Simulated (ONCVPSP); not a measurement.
# Bi: pseudopotential generation

- system: bismuth (Bi, Z = 83), core [Xe] 4f14, reference valence 5d10 6s1 6p4, valence charge 15.
- method: ONCV potential, LDA (Perdew-Zunger), fully relativistic, made with ONCVPSP 4.0.1

**The input**
```
# ATOM AND REFERENCE CONFIGURATION
# atsym  z   nc   nv     iexc    psfile
  Bi 83.00   12    3        3      upf
#
#   n    l    f
    1    0    2.00
    2    0    2.00
    2    1    6.00
    3    0    2.00
    3    1    6.00
    3    2   10.00
    4    0    2.00
    4    1    6.00
    4    2   10.00
    4    3   14.00
    5    0    2.00
    5    1    6.00
    5    2   10.00
    6    0    1.00
    6    1    4.00
#
# PSEUDOPOTENTIAL AND OPTIMIZATION
# lmax
    2
#
#   l,   rc,      ep,       ncon, nbas, qcut
    0    1.50    0.00    3    6    4.40
    1    2.45    0.00    4    8    3.60
    2    1.50    0.00    4    8    8.70
#
# LOCAL POTENTIAL
# lloc, lpopt,  rc(5),   dvloc0
    2    5    1.50    0.00
#
# VANDERBILT-KLEINMAN-BYLANDER PROJECTORs
# l, nproj, debl
    0    2    1.10
    1    2    3.70
    2    0    1.00
#
# MODEL CORE CHARGE
# icmod, fcfact, rcfact
    1    0.35    0.00
#
# LOG DERIVATIVE ANALYSIS
# epsh1, epsh2, depsh
   -3.00    5.00    0.02
#
# OUTPUT GRID
# rlmax, drl
    6.00    0.01
#
# TEST CONFIGURATIONS
# ncnf
    4
# nvcnf
#   n    l    f
    3
    5    2   10.00
    6    0    2.00
    6    1    3.00
#
    3
    5    2   10.00
    6    0    2.00
    6    1    2.00
#
    3
    5    2   10.00
    6    0    2.00
    6    1    1.00
#
    3
    5    2    9.00
    6    0    2.00
    6    1    3.00
#
```

Command:
```bash
oncvpspr.x < Bi.dat > Bi.out
```

**Log (extracts)**
```
ONCVPSP  (Optimized Norm-Conservinng Vanderbilt PSeudopotential)
relativistic version 4.0.1

#   n    l    f        energy (Ha)
    1    0    2.00    -3.3241132D+03
    2    0    2.00    -5.9681036D+02
    2    1    6.00    -4.8832893D+02    -5.7350491D+02
    3    0    2.00    -1.4407349D+02
    3    1    6.00    -1.1446613D+02    -1.3353376D+02
    3    2   10.00    -9.3118655D+01    -9.7163243D+01
    4    0    2.00    -3.3082876D+01
    4    1    6.00    -2.3794874D+01    -2.8503502D+01
    4    2   10.00    -1.5460621D+01    -1.6339340D+01
    4    3   14.00    -5.5717630D+00    -5.7736968D+00
    5    0    2.00    -5.8482352D+00
    5    1    6.00    -3.3390584D+00    -4.2547746D+00
    5    2   10.00    -1.0070569D+00    -1.1186886D+00
    6    0    1.00    -5.7673418D-01
    6    1    4.00    -1.7875841D-01    -2.5690925D-01

Reference configufation results
  iterations    23
  all-electron total energy (Ha)   -2.15695723D+04

Begin loop to  construct optimized pseudo wave functions
and semi-local pseudopoentials for all angular momenta

   Wellstate for l =  0  n =  7 kap= -1
     eigenvalue =   0.5233
     asymptotic potential =   1.0233
     half-point radius =  4.0653

Calculating optimized projector #   1

 for l=   0

    Fraction of norm inside rc  0.166536
    Optimizing pswf for qcut=   4.39 a_B^-1,  ecut=   9.63 Ha
    Residual kinetic energy error=  3.64D-03 Ha
 ERROR pspot:  first pseudo wave function has node,          program will stop
 ERROR pspot: try changing psp parameters for this l
```

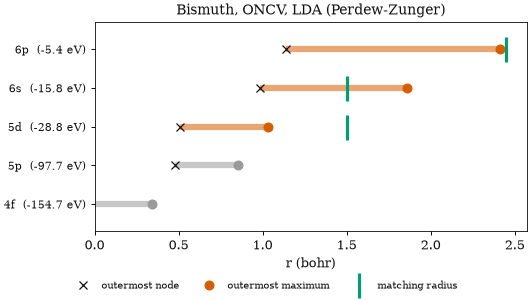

Outer shells of the all-electron reference atom: each bar runs from the outermost node (or the nucleus) to the outermost maximum of u(r); the tick is the radius chosen for the pseudo-wave. Shells without a tick have no pseudo-wave of their own. Levels, nodes and maxima are from ld1.x, scalar-relativistic.

- Radii against the shells: 5d: 1.50 bohr, outside the maximum; 6s: 1.50 bohr, between node and maximum; 6p: 2.45 bohr, outside the maximum.

**What the run reported**

```tsv
quantity	value
outcome	ended with an error
hardware	1 CPU thread, shared host
```

**Diagnosis**

The generator stopped with the message “ERROR pspot: first pseudo wave function has node, program will stop”. In words: the optimised pseudo-wave of the first projector has a node, so the radial equation cannot be inverted for a potential. It was at work on the s channel when it stopped.

Time and hardware: the ONCVPSP run behind this lasted 0.32 s of wall time on one thread (processor not recorded).
